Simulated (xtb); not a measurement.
## Frequency calculation, with input and output: CH$_{9}$BSi$_{2}$ (part 1 of 2)

CH$_{9}$BSi$_{2}$, SMILES B[SiH](C)[SiH3], computed with GFN2-xTB (xtb 6.7.1 later snapshot).

The geometry was optimised with GFN2-xTB.

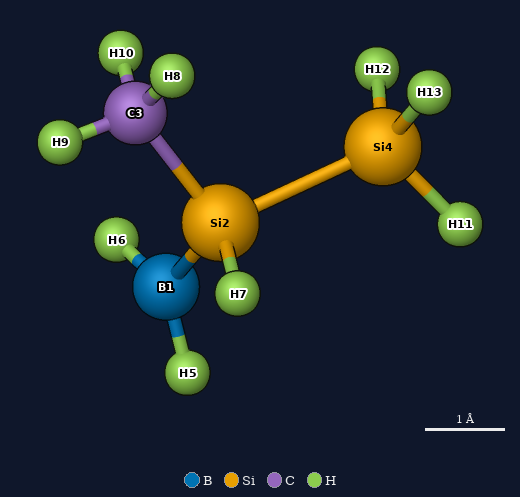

**Figure 1.** The input geometry (ball-and-stick view, seen at a tilt; atoms are numbered from 1 in the order of the input).

The input (geom.xyz):
```
13
start
B      1.663813     1.148502    -0.601727
Si     0.031480     0.583633     0.283804
C      0.280405    -0.704773     1.679479
Si    -1.379058    -0.423507    -1.291801
H      1.746748     2.195982    -1.118740
H      2.579198     0.428943    -0.730938
H     -0.764348     1.656297     0.929868
H     -0.667119    -1.044486     2.087509
H      0.860603    -0.295203     2.502084
H      0.811171    -1.579070     1.311717
H     -1.769198     0.500745    -2.360309
H     -0.748931    -1.566495    -1.961926
H     -2.624364    -0.935370    -0.714419
```

File xcontrol:
```
$chrg 0
$spin 0
$end
```

Hardware: 1 thread of Arm Neoverse N1, 24 GiB of memory available, shared host.

Command:
```bash
xtb geom.xyz --ptb --input xcontrol --raman --hess > geom.out 2> xtb.err
```

What the program printed:
```
* xtb version 6.7.1
   ID    Z sym.   atoms
    1    5 B      1
    2   14 Si     2, 4
    3    6 C      3
    4    1 H      5-13

           -------------------------------------------------
          |                Calculation Setup                |
           -------------------------------------------------

          program call               : xtb geom.xyz --ptb --input xcontrol --raman --hess
          coordinate file            : geom.xyz
          omp threads                :                     1

           -------------------------------------------------
          |                 G F N 2 - x T B                 |
           -------------------------------------------------

      * Hamiltonian:
        H0-scaling (s, p, d)           1.850000    2.230000    2.230000
        zeta-weighting                 0.500000
      * Dispersion:
        s8                             2.700000
        a1                             0.520000
        a2                             5.000000
        s9                             5.000000
      * Repulsion:
        kExp                           1.500000    1.000000
        rExp                           1.000000
      * Coulomb:
        alpha                          2.000000
        third order                    shell-resolved
        anisotropic                    true
        a3                             3.000000
        a5                             4.000000
        cn-shift                       1.200000
        cn-exp                         4.000000
        max-rad                        5.000000

          ...................................................
          :                      SETUP                      :
          :.................................................:
          :  # basis functions                  37          :
          :  # atomic orbitals                  35          :
          :  # shells                           19          :
          :  # electrons                        24          :
          :  max. iterations                   250          :
          :  Hamiltonian                  GFN2-xTB          :
          :  restarted?                      false          :
          :  GBSA solvation                  false          :
          :  PC potential                    false          :
          :  electronic temp.          300.0000000     K    :
          :  accuracy                    1.0000000          :
          :  -> integral cutoff          0.2500000E+02      :
          :  -> integral neglect         0.1000000E-07      :
          :  -> SCF convergence          0.1000000E-05 Eh   :
          :  -> wf. convergence          0.1000000E-03 e    :
          :  Broyden damping             0.4000000          :
          :  net charge                          0          :
          :  unpaired electrons                  0          :
          ...................................................

 iter      E             dE          RMSdq      gap      omega  full diag
   1    -11.2910400 -0.112910E+02  0.817E+00    3.14       0.0  T
   2    -11.4393563 -0.148316E+00  0.539E+00    1.14       1.0  T
   3    -11.4502751 -0.109188E-01  0.353E+00    2.77       1.0  T
   4    -11.4992129 -0.489378E-01  0.180E+00    1.74       1.0  T
   5    -11.5047229 -0.550999E-02  0.943E-01    1.91       1.0  T
   6    -11.5055479 -0.824933E-03  0.410E-01    1.96       1.0  T
   7    -11.5060123 -0.464418E-03  0.220E-01    1.99       1.0  T
   8    -11.5059903  0.219323E-04  0.149E-01    1.98       1.0  T
   9    -11.5060266 -0.362110E-04  0.487E-02    2.00       1.0  T
  10    -11.5060298 -0.326944E-05  0.251E-02    2.01       1.1  T
  11    -11.5060292  0.619287E-06  0.129E-02    2.01       2.1  T
  12    -11.5060304 -0.121594E-05  0.530E-03    2.01       5.2  T
  13    -11.5060306 -0.139745E-06  0.136E-03    2.01      20.4  T
  14    -11.5060306 -0.138776E-07  0.621E-04    2.01      44.6  T
  15    -11.5060306 -0.841954E-09  0.191E-04    2.01     145.3  T

   *** convergence criteria satisfied after 15 iterations ***

         #    Occupation            Energy/Eh            Energy/eV
      -------------------------------------------------------------
         1        2.0000           -0.7491573             -20.3856
       ...           ...                  ...                  ...
         6        2.0000           -0.4603971             -12.5280
         7        2.0000           -0.4377308             -11.9113
         8        2.0000           -0.4242558             -11.5446
         9        2.0000           -0.4236997             -11.5295
        10        2.0000           -0.4018266             -10.9343
        11        2.0000           -0.3807959             -10.3620
        12        2.0000           -0.3517436              -9.5714 (HOMO)
        13                         -0.2779652              -7.5638 (LUMO)
        14                         -0.1937507              -5.2722
        15                         -0.1831168              -4.9829
        16                         -0.1672056              -4.5499
        17                         -0.1472562              -4.0070
       ...                                ...                  ...
        35                          0.7610560              20.7094
      -------------------------------------------------------------
                  HL-Gap            0.0737784 Eh            2.0076 eV
             Fermi-level           -0.3148544 Eh           -8.5676 eV

 SCC (total)                   0 d,  0 h,  0 min,  0.011 sec
 SCC setup                      ...        0 min,  0.000 sec (  0.884%)
 Dispersion                     ...        0 min,  0.000 sec (  0.564%)
 classical contributions        ...        0 min,  0.000 sec (  0.383%)
 integral evaluation            ...        0 min,  0.001 sec ( 11.122%)
 iterations                     ...        0 min,  0.007 sec ( 60.669%)
 molecular gradient             ...        0 min,  0.003 sec ( 25.435%)
 printout                       ...        0 min,  0.000 sec (  0.785%)

         :::::::::::::::::::::::::::::::::::::::::::::::::::::
         ::                     SUMMARY                     ::
         :::::::::::::::::::::::::::::::::::::::::::::::::::::
         :: total energy             -11.369430608470 Eh    ::
         :: gradient norm              0.000051252032 Eh/a0 ::
         :: HOMO-LUMO gap              2.007611811206 eV    ::
         ::.................................................::
         :: SCC energy               -11.506008844771 Eh    ::
         :: -> isotropic ES            0.033819813647 Eh    ::
         :: -> anisotropic ES          0.004782567790 Eh    ::
         :: -> anisotropic XC          0.004999544923 Eh    ::
         :: -> dispersion             -0.007944367805 Eh    ::
         :: repulsion energy           0.136578236301 Eh    ::
         :: add. restraining           0.000000000000 Eh    ::
         :: total charge               0.000000000000 e     ::
         :::::::::::::::::::::::::::::::::::::::::::::::::::::

           -------------------------------------------------
          |                Numerical Hessian                |
           -------------------------------------------------
step length          :   0.00500
SCC accuracy         :   0.30000
Hessian scale factor :   1.00000
frozen atoms in %    :   0.00000    0
RMS gradient         :   0.00005
estimated CPU  time      0.01 min
Hessian matrix computed using GFN2-xTB.

           -------------------------------------------------
          |                      P T B                      |
           -------------------------------------------------

                              @@@ @

Calculating vibrational intensities using PTB ...
estimated CPU  time      0.08 min
... done.

writing file <hessian>, containing the non-mass-weighted Hessian matrix in atomic units (Eₕ/Bohr²).

 projected vibrational frequencies (cm⁻¹)
eigval :       -0.00    -0.00     0.00     0.00     0.00     0.00
eigval :       29.03   102.28   128.84   141.90   165.74   184.12
eigval :      407.18   410.05   422.14   568.20   612.73   659.09
eigval :      701.43   736.75   751.09   777.72   806.56   817.49
eigval :      824.34   835.02  1195.52  1370.31  1496.20  1500.40
eigval :     2080.87  2217.26  2229.40  2235.73  2631.30  2660.03
eigval :     3025.67  3028.73  3035.97
           -------------------------------------------------
          |                Property Printout                |
           -------------------------------------------------

    * Orbital Energies and Occupations

         #    Occupation            Energy/Eh            Energy/eV
      -------------------------------------------------------------
         1        2.0000           -0.7491573             -20.3856
         2        2.0000           -0.6457464             -17.5717
         3        2.0000           -0.5542630             -15.0823
         4        2.0000           -0.4900852             -13.3359
         5        2.0000           -0.4614178             -12.5558
         6        2.0000           -0.4603974             -12.5280
         7        2.0000           -0.4377296             -11.9112
         8        2.0000           -0.4242559             -11.5446
         9        2.0000           -0.4237001             -11.5295
        10        2.0000           -0.4018264             -10.9343
        11        2.0000           -0.3807953             -10.3620
        12        2.0000           -0.3517431              -9.5714 (HOMO)
        13                         -0.2779634              -7.5638 (LUMO)
        14                         -0.1937507              -5.2722
        15                         -0.1831172              -4.9829
        16                         -0.1672056              -4.5499
        17                         -0.1472562              -4.0070
        18                         -0.1231639              -3.3515
        19                         -0.1183604              -3.2208
        20                         -0.0803917              -2.1876
        21                         -0.0657909              -1.7903
        22                         -0.0050749              -0.1381
        23                          0.0227574               0.6193
       ...                                ...                  ...
        35                          0.7610559              20.7094
      -------------------------------------------------------------
                  HL-Gap            0.0737798 Eh            2.0076 eV
             Fermi-level           -0.3148533 Eh           -8.5676 eV

     #   Z          covCN         q      C6AA      α(0)
     1   5          2.819     0.161    18.833     7.250
     2  14          3.659     0.314   102.153    19.373
     3   6          3.647    -0.204    24.928     7.174
     4  14          3.685     0.363   100.706    19.225
     5   1          0.939    -0.104     5.709     3.736
     6   1          0.939    -0.099     5.526     3.675
     7   1          0.912    -0.122     6.389     3.954
     8   1          0.925     0.017     2.780     2.607
     9   1          0.925     0.017     2.782     2.608
    10   1          0.925     0.013     2.836     2.634
    11   1          0.918    -0.127     6.612     4.022
    12   1          0.917    -0.122     6.395     3.955
    13   1          0.918    -0.107     5.814     3.771

 Mol. C6AA /au·bohr⁶  :       2398.780353
 Mol. C8AA /au·bohr⁸  :      85068.874836
 Mol. α(0) /au        :         83.984179

Wiberg/Mayer (AO) data.
largest (>0.10) Wiberg bond orders for each atom

 ---------------------------------------------------------------------------
     #   Z sym  total        # sym  WBO       # sym  WBO       # sym  WBO
```

The xtb run behind this (13 atoms in its input) took 5.2 s of wall time on one thread of Arm Neoverse N1. The machine was shared, so the time is rough.
